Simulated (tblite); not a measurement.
**Geometry relaxation of C₅H₈F₂SSi (part 1 of 4)**

System: C₅H₈F₂SSi.
Method: GFN2-xTB geometry optimisation, gas phase (tblite 0.8.0).

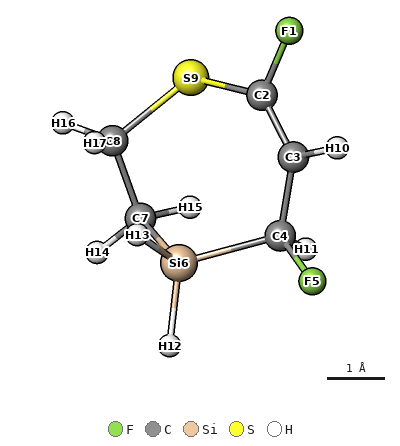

Figure 1. The starting structure (ball-and-stick view, seen at a tilt; atoms are numbered from 1 in the order of the input). Bond lengths as drawn: C–C 1.31 to 1.53 Å, C–F 1.36 to 1.38 Å, C–H 1.10 to 1.12 Å, C–S 1.79 Å, C–Si 1.86 to 1.89 Å and H–Si 1.47 Å.

Input
```
{"job": {"kind": "relax", "xc": "GFN2-xTB", "basis": "xTB"}, "charge": 0, "multiplicity": 1}
F     -1.208800     3.075400     0.108700
C     -0.779800     1.796300     0.296500
C     -1.640700     0.889600    -0.088800
C     -1.566800    -0.561600    -0.066700
F     -2.556100    -1.080500    -0.878100
Si     0.030000    -1.254800    -0.710300
C      1.318100    -0.885300     0.616100
C      1.875100     0.482700     0.227300
S      0.850200     1.699500     1.040300
H     -2.584100     1.296600    -0.507400
H     -1.703700    -0.937200     0.969300
H     -0.066800    -2.704100    -0.948500
H      0.427500    -0.618500    -1.969500
H      2.085400    -1.663100     0.715300
H      0.755800    -0.722400     1.565300
H      2.940700     0.569600     0.499700
H      1.816900     0.630000    -0.879300
```

The first line tells a small driver script what to run in tblite; the rest is the geometry in Å.

Machine: 1 CPU thread, shared host.

Launch command:
```bash
OMP_NUM_THREADS=1 python <driver script> task.json out
```

What the program printed
```
step      E/eV     max force
  0    -793.47782    2.168
  1    -793.64821    0.984
  2    -793.73118    0.710
  3    -793.79318    0.831
  4    -793.85737    0.721
  5    -793.89610    0.418
  6    -793.91928    0.380
  7    -793.93284    0.358
  8    -793.94747    0.309
  9    -793.96162    0.310
 10    -793.97418    0.251
 11    -793.98379    0.286
 12    -793.99179    0.270
 13    -793.99997    0.211
 14    -794.00873    0.253
 15    -794.01717    0.229
 16    -794.02512    0.283
 17    -794.03340    0.243
 18    -794.04304    0.234
 19    -794.05315    0.245
 20    -794.06191    0.197
 21    -794.06997    0.223
 22    -794.07918    0.257
 23    -794.09045    0.357
 24    -794.10274    0.385
 25    -794.11304    0.282
 26    -794.12033    0.259
 27    -794.12744    0.286
 28    -794.13700    0.375
 29    -794.14766    0.359
 30    -794.15155    0.377
 31    -794.16138    0.238
 32    -794.16597    0.161
 33    -794.17563    0.261
 34    -794.18065    0.236
 35    -794.18936    0.205
 36    -794.19507    0.198
 37    -794.20185    0.231
 38    -794.20908    0.272
 39    -794.21675    0.211
 40    -794.22168    0.181
 41    -794.22537    0.197
 42    -794.22772    0.152
 43    -794.23091    0.113
 44    -794.23296    0.124
 45    -794.23497    0.096
 46    -794.23574    0.048
 47    -794.23606    0.037
 48    -794.23623    0.026
 49    -794.23642    0.029
 50    -794.23666    0.035
 51    -794.23691    0.036
 52    -794.23710    0.032
 53    -794.23723    0.028
 54    -794.23735    0.028
 55    -794.23749    0.026
 56    -794.23762    0.022
 57    -794.23772    0.023
 58    -794.23777    0.018
 59    -794.23782    0.017
 60    -794.23788    0.017
 61    -794.23793    0.021
 62    -794.23797    0.023
 63    -794.23801    0.021
 64    -794.23806    0.019
 65    -794.23811    0.019
 66    -794.23816    0.015
 67    -794.23819    0.012
 68    -794.23822    0.013
 69    -794.23825    0.015
 70    -794.23828    0.014
 71    -794.23831    0.013
 72    -794.23834    0.014
 73    -794.23838    0.015
 74    -794.23843    0.018
 75    -794.23849    0.017
 76    -794.23853    0.019
 77    -794.23856    0.018
 78    -794.23859    0.015
 79    -794.23863    0.014
 80    -794.23867    0.015
 81    -794.23870    0.012
 82    -794.23872    0.011
 83    -794.23874    0.011
 84    -794.23876    0.010
```

Trajectory as extended XYZ (Å, eV, eV/Å), 48 of the 85 frames kept, from step=0 to step=84
```
17
Properties=species:S:1:pos:R:3:forces:R:3 step=0 energy=-793.47782
F    -1.2088    3.0754    0.1087    0.6070  -0.0160   0.3670
C    -0.7798    1.7963    0.2965    0.8390   0.7500  -0.1760
C    -1.6407    0.8896   -0.0888   -1.5490   0.2680  -0.5690
C    -1.5668   -0.5616   -0.0667   -0.3480  -0.4660   0.5970
F    -2.5561   -1.0805   -0.8781   -0.4890  -0.0780   0.2280
Si    0.0300   -1.2548   -0.7103    1.2170  -1.5390  -0.9220
C     1.3181   -0.8853    0.6161   -0.3760   0.0740   0.1810
C     1.8751    0.4827    0.2273    0.3660  -0.8290  -1.1730
S     0.8502    1.6995    1.0403   -0.2510   1.5270   0.6470
H    -2.5841    1.2966   -0.5074    0.5730  -0.3080   0.2150
H    -1.7037   -0.9372    0.9693   -0.4210  -0.0120  -0.3460
H    -0.0668   -2.7041   -0.9485   -0.1660   0.1750   0.0940
H     0.4275   -0.6185   -1.9695   -0.1690   0.0070  -0.0690
H     2.0854   -1.6631    0.7153   -0.2520   0.3890   0.1190
H     0.7558   -0.7224    1.5653    0.8150  -0.5660  -0.2780
H     2.9407    0.5696    0.4997   -0.6200   0.4860   0.2960
H     1.8169    0.6300   -0.8793    0.2240   0.1360   0.7900
17
Properties=species:S:1:pos:R:3:forces:R:3 step=2 energy=-793.73118
F    -1.1870    3.0811    0.1216    0.4170   0.2340   0.2140
C    -0.7685    1.8019    0.2826    0.3780   0.3610  -0.0590
C    -1.6616    0.9057   -0.0937    0.0900  -0.6820   0.0640
C    -1.5726   -0.5741   -0.0565    0.2660   0.0990  -0.3750
F    -2.5742   -1.0850   -0.8687   -0.2860  -0.0560   0.2890
Si    0.0637   -1.3003   -0.7372   -0.0730  -0.0570  -0.0870
C     1.3086   -0.8843    0.6154    0.0300  -0.0660  -0.3910
C     1.8813    0.4603    0.2021   -0.3100   0.2220   0.5940
S     0.8463    1.7477    1.0576    0.1370   0.3040  -0.2090
H    -2.5759    1.2909   -0.5055   -0.2280   0.0900  -0.1440
H    -1.7204   -0.9400    0.9620   -0.3620  -0.1320   0.0560
H    -0.0733   -2.7059   -0.9465   -0.1670  -0.6860  -0.0750
H     0.4218   -0.6180   -1.9739   -0.0760   0.0030  -0.2040
H     2.0771   -1.6492    0.7203    0.0130   0.1570   0.1070
H     0.7831   -0.7420    1.5594    0.3180  -0.3050   0.1580
H     2.9201    0.5872    0.5111   -0.2320   0.3150   0.2870
H     1.8243    0.6360   -0.8601    0.0830   0.2000  -0.2240
17
Properties=species:S:1:pos:R:3:forces:R:3 step=4 energy=-793.85737
F    -1.1463    3.1013    0.1438    0.0970   0.0660   0.0240
C    -0.7509    1.8110    0.2636    0.0080  -0.0190   0.0710
C    -1.6566    0.8993   -0.0892    0.2670   0.0740  -0.1120
C    -1.5628   -0.5842   -0.0690   -0.0620  -0.0650  -0.0160
F    -2.6044   -1.0916   -0.8434   -0.0210   0.0570   0.1490
Si    0.0792   -1.3364   -0.7625   -0.5290   0.0740   0.0390
C     1.3029   -0.8870    0.5943    0.0640   0.0480   0.0550
C     1.8650    0.4645    0.2163   -0.2510   0.6530   0.1760
S     0.8540    1.7983    1.0547    0.1530  -0.3180  -0.4380
H    -2.5811    1.2905   -0.5118    0.1800  -0.0800   0.0730
H    -1.7535   -0.9495    0.9563   -0.0040  -0.0110  -0.1870
H    -0.0888   -2.7518   -0.9500   -0.0880  -0.4330  -0.0580
H     0.4129   -0.6183   -1.9905   -0.0430  -0.1000  -0.1460
H     2.0754   -1.6312    0.7294    0.3250  -0.0670  -0.1090
H     0.8218   -0.7761    1.5644   -0.0470  -0.1650   0.0820
H     2.8913    0.6201    0.5396   -0.0640   0.1460   0.3120
H     1.8350    0.6531   -0.8559    0.0170   0.1370   0.0820
17
Properties=species:S:1:pos:R:3:forces:R:3 step=5 energy=-793.89610
F    -1.1278    3.1107    0.1532   -0.0220  -0.0340  -0.0380
C    -0.7436    1.8144    0.2576   -0.0360  -0.0480   0.1030
C    -1.6493    0.8985   -0.0902    0.2020   0.1610  -0.1810
C    -1.5606   -0.5897   -0.0740   -0.1830   0.0170   0.1010
F    -2.6170   -1.0929   -0.8300   -0.0040   0.0850   0.0260
Si    0.0739   -1.3498   -0.7721   -0.3960  -0.0410   0.0770
C     1.3019   -0.8869    0.5873    0.0780   0.0870   0.1300
C     1.8531    0.4804    0.2253   -0.0660   0.3380  -0.0290
S     0.8604    1.8117    1.0441    0.0540  -0.2790  -0.3060
H    -2.5789    1.2885   -0.5125    0.2760  -0.1060   0.1240
H    -1.7668   -0.9535    0.9497    0.1210   0.0200  -0.1520
H    -0.0969   -2.7794   -0.9526   -0.0430  -0.1380  -0.0250
H     0.4083   -0.6206   -2.0004   -0.0600  -0.1690  -0.0600
H     2.0819   -1.6254    0.7306    0.3100  -0.0070  -0.2310
H     0.8364   -0.7935    1.5681   -0.1510  -0.1100   0.0210
H     2.8783    0.6365    0.5579   -0.0830   0.1030   0.2770
H     1.8397    0.6629   -0.8520    0.0020   0.1220   0.1630
17
Properties=species:S:1:pos:R:3:forces:R:3 step=7 energy=-793.93284
F    -1.1133    3.1169    0.1594   -0.1040  -0.0760  -0.0650
C    -0.7369    1.8171    0.2573    0.0190   0.0030   0.0490
C    -1.6339    0.9002   -0.0992    0.0650  -0.0010  -0.1040
C    -1.5659   -0.5910   -0.0757   -0.0750   0.0690   0.0230
F    -2.6299   -1.0897   -0.8184   -0.0810   0.1050  -0.0820
Si    0.0548   -1.3637   -0.7753    0.0370  -0.0940   0.1070
C     1.3048   -0.8836    0.5848    0.0080  -0.0170   0.0050
C     1.8420    0.5021    0.2329    0.1280  -0.2590  -0.0880
S     0.8665    1.8147    1.0238   -0.0890   0.0860   0.0790
H    -2.5657    1.2831   -0.5084    0.1280   0.0000   0.0340
H    -1.7727   -0.9563    0.9400    0.1240   0.0310   0.0660
H    -0.1061   -2.8080   -0.9558   -0.0230   0.1310   0.0210
H     0.4005   -0.6324   -2.0104   -0.1040  -0.2450   0.0740
H     2.1008   -1.6177    0.7189    0.1260   0.1580  -0.2950
H     0.8418   -0.8139    1.5719   -0.1100  -0.0570  -0.0650
H     2.8619    0.6564    0.5872   -0.0820   0.0780   0.1910
H     1.8441    0.6779   -0.8429    0.0320   0.0890   0.0500
17
Properties=species:S:1:pos:R:3:forces:R:3 step=9 energy=-793.96162
F    -1.1126    3.1155    0.1577   -0.1300  -0.0080  -0.0610
C    -0.7313    1.8187    0.2617    0.0330   0.0330  -0.0480
C    -1.6149    0.9008   -0.1137   -0.0340  -0.1400   0.0780
C    -1.5748   -0.5873   -0.0762    0.1350  -0.0720  -0.0890
F    -2.6450   -1.0776   -0.8162   -0.0570   0.1190  -0.0290
Si    0.0401   -1.3782   -0.7672    0.2170   0.0000   0.0520
C     1.3080   -0.8833    0.5828   -0.0490  -0.1110  -0.1530
C     1.8416    0.5027    0.2349   -0.0040  -0.1300   0.1200
S     0.8656    1.8196    1.0134   -0.0020   0.1590   0.2660
H    -2.5462    1.2800   -0.5033   -0.1150   0.1390  -0.1250
H    -1.7660   -0.9553    0.9383    0.0170   0.0590   0.1450
H    -0.1151   -2.8203   -0.9564   -0.0350   0.1020   0.0590
H     0.3861   -0.6625   -2.0120   -0.0930  -0.2190   0.0840
H     2.1268   -1.6001    0.6850   -0.0330   0.1300  -0.1840
H     0.8358   -0.8334    1.5695    0.0650  -0.0450  -0.1060
H     2.8445    0.6766    0.6254   -0.0090  -0.0150   0.0760
H     1.8503    0.6962   -0.8335    0.0960  -0.0040  -0.0840
17
Properties=species:S:1:pos:R:3:forces:R:3 step=11 energy=-793.98379
F    -1.1202    3.1137    0.1523   -0.1070   0.0030  -0.0590
C    -0.7259    1.8208    0.2618   -0.0310   0.0050  -0.0540
C    -1.6014    0.8972   -0.1216   -0.0940  -0.0080   0.1190
C    -1.5755   -0.5903   -0.0798    0.0990  -0.0560  -0.0020
F    -2.6607   -1.0594   -0.8149    0.0690   0.0650   0.0520
Si    0.0395   -1.3925   -0.7586    0.0300   0.0370  -0.0260
C     1.3082   -0.8880    0.5729    0.0320   0.0450  -0.1020
C     1.8401    0.4999    0.2420   -0.1050   0.2370   0.1210
S     0.8650    1.8325    1.0205    0.0030  -0.0260   0.1640
H    -2.5341    1.2849   -0.5064   -0.0540   0.0840  -0.1280
H    -1.7593   -0.9500    0.9434   -0.0290   0.0720   0.0160
H    -0.1254   -2.8257   -0.9527   -0.0360  -0.0490   0.0830
H     0.3679   -0.7025   -2.0095   -0.0150  -0.0940  -0.0710
H     2.1480   -1.5780    0.6437   -0.0420  -0.0420  -0.0660
H     0.8361   -0.8546    1.5602    0.1540  -0.0680  -0.0730
H     2.8280    0.6926    0.6637    0.0180  -0.1340  -0.0210
H     1.8625    0.7113   -0.8269    0.1070  -0.0710   0.0450
17
Properties=species:S:1:pos:R:3:forces:R:3 step=13 energy=-793.99997
F    -1.1330    3.1123    0.1442   -0.0340  -0.0120  -0.0510
C    -0.7241    1.8230    0.2580   -0.0690   0.0070   0.0340
C    -1.5996    0.8949   -0.1188   -0.0490   0.1300   0.0250
C    -1.5699   -0.5946   -0.0813   -0.0670   0.1370   0.1130
F    -2.6669   -1.0426   -0.8105    0.1080  -0.0510   0.0430
Si    0.0424   -1.4017   -0.7554   -0.1410   0.0000  -0.0660
C     1.3109   -0.8871    0.5587    0.0910   0.1430   0.0170
C     1.8331    0.5119    0.2543   -0.0050   0.1550  -0.0040
S     0.8625    1.8417    1.0389   -0.1490  -0.1030   0.0150
H    -2.5286    1.2940   -0.5179    0.0910  -0.0510  -0.0470
H    -1.7568   -0.9413    0.9483   -0.0120   0.0270  -0.0570
H    -0.1354   -2.8323   -0.9433   -0.0250  -0.1010   0.1030
H     0.3541   -0.7375   -2.0140    0.0440   0.0080  -0.2060
H     2.1594   -1.5650    0.6094    0.0110  -0.0950  -0.0430
H     0.8485   -0.8750    1.5483    0.1240  -0.0740   0.0160
H     2.8173    0.6941    0.6892    0.0320  -0.1200  -0.0250
H     1.8791    0.7173   -0.8179    0.0500   0.0000   0.1320
17
Properties=species:S:1:pos:R:3:forces:R:3 step=14 energy=-794.00873
F    -1.1416    3.1113    0.1381    0.0140   0.0120  -0.0430
C    -0.7247    1.8250    0.2566   -0.0750   0.0330   0.0830
C    -1.6002    0.8959   -0.1158   -0.0160   0.1380  -0.0380
C    -1.5675   -0.5934   -0.0799   -0.1100   0.1930   0.1220
F    -2.6676   -1.0340   -0.8066    0.0820  -0.1080   0.0150
Si    0.0408   -1.4066   -0.7552   -0.1420   0.0060  -0.0730
C     1.3150   -0.8831    0.5500    0.0580   0.0800   0.0420
C     1.8284    0.5233    0.2625    0.0830  -0.0160  -0.0530
S     0.8571    1.8447    1.0508   -0.1970  -0.0900  -0.0220
H    -2.5239    1.2985   -0.5266    0.1080  -0.0920  -0.0200
H    -1.7561   -0.9354    0.9502   -0.0040  -0.0050  -0.0350
H    -0.1420   -2.8392   -0.9349   -0.0180  -0.0730   0.1170
H     0.3472   -0.7578   -2.0223    0.0500   0.0270  -0.2120
H     2.1659   -1.5599    0.5883    0.0170  -0.0610  -0.0500
H     0.8597   -0.8891    1.5417    0.1000  -0.0610   0.0580
H     2.8121    0.6913    0.7031    0.0400  -0.0620  -0.0050
H     1.8904    0.7206   -0.8099    0.0080   0.0760   0.1140
17
Properties=species:S:1:pos:R:3:forces:R:3 step=16 energy=-794.02512
F    -1.1571    3.1120    0.1233    0.0870   0.1170  -0.0200
C    -0.7296    1.8321    0.2591   -0.0700   0.0900   0.0950
C    -1.6006    0.9029   -0.1132    0.0100   0.0250  -0.0950
C    -1.5675   -0.5816   -0.0724   -0.0360   0.0630   0.0150
F    -2.6661   -1.0230   -0.7983   -0.0010  -0.1400  -0.0190
Si    0.0306   -1.4143   -0.7582   -0.0100   0.0680  -0.0620
C     1.3245   -0.8746    0.5336   -0.0590  -0.1470   0.0020
C     1.8241    0.5422    0.2779    0.1180  -0.2560  -0.0240
S     0.8368    1.8456    1.0730   -0.0790  -0.0650   0.0010
H    -2.5102    1.3031   -0.5458   -0.0260  -0.0540  -0.0550
H    -1.7549   -0.9242    0.9539   -0.0060  -0.0280   0.0650
H    -0.1566   -2.8565   -0.9108   -0.0090   0.0610   0.1420
H     0.3351   -0.7990   -2.0493    0.0150   0.0000  -0.0870
H     2.1803   -1.5510    0.5415   -0.0120   0.0240  -0.0650
H     0.8875   -0.9207    1.5321    0.0790  -0.0160   0.0720
H     2.8039    0.6849    0.7331    0.0490   0.0650   0.0440
H     1.9131    0.7342   -0.7895   -0.0480   0.1930  -0.0060
17
Properties=species:S:1:pos:R:3:forces:R:3 step=18 energy=-794.04304
F    -1.1666    3.1229    0.1054    0.1360   0.1550   0.0190
C    -0.7419    1.8464    0.2689   -0.0540   0.0530  -0.0070
C    -1.6002    0.9141   -0.1179   -0.0280  -0.0720  -0.0660
C    -1.5704   -0.5654   -0.0627    0.0830  -0.1790  -0.0990
F    -2.6641   -1.0221   -0.7898   -0.0410  -0.0730   0.0110
Si    0.0171   -1.4173   -0.7667    0.1050   0.0900  -0.0030
C     1.3310   -0.8763    0.5160   -0.0530  -0.1900  -0.0500
C     1.8270    0.5460    0.2932   -0.0360  -0.1300   0.0460
S     0.8098    1.8390    1.0970    0.1560  -0.1110   0.0560
H    -2.4974    1.3036   -0.5722   -0.1800   0.0350  -0.1310
H    -1.7538   -0.9136    0.9622    0.0060   0.0150   0.0700
H    -0.1737   -2.8706   -0.8722   -0.0080   0.1940   0.1300
H     0.3228   -0.8445   -2.0864   -0.0360  -0.0330   0.0880
H     2.1960   -1.5407    0.4842   -0.0220  -0.0130  -0.0660
H     0.9250   -0.9575    1.5270    0.0550   0.0050  -0.0030
H     2.7983    0.6831    0.7702   -0.0140   0.0960   0.0460
H     1.9341    0.7649   -0.7661   -0.0700   0.1600  -0.0410
```

Timing: the GFN2-xTB geometry optimisation behind this (17 atoms in its input) took 1.2 s of wall time on one thread of Arm Neoverse N1, with a peak memory of 0.18 GiB. The machine was shared, so the time is rough.
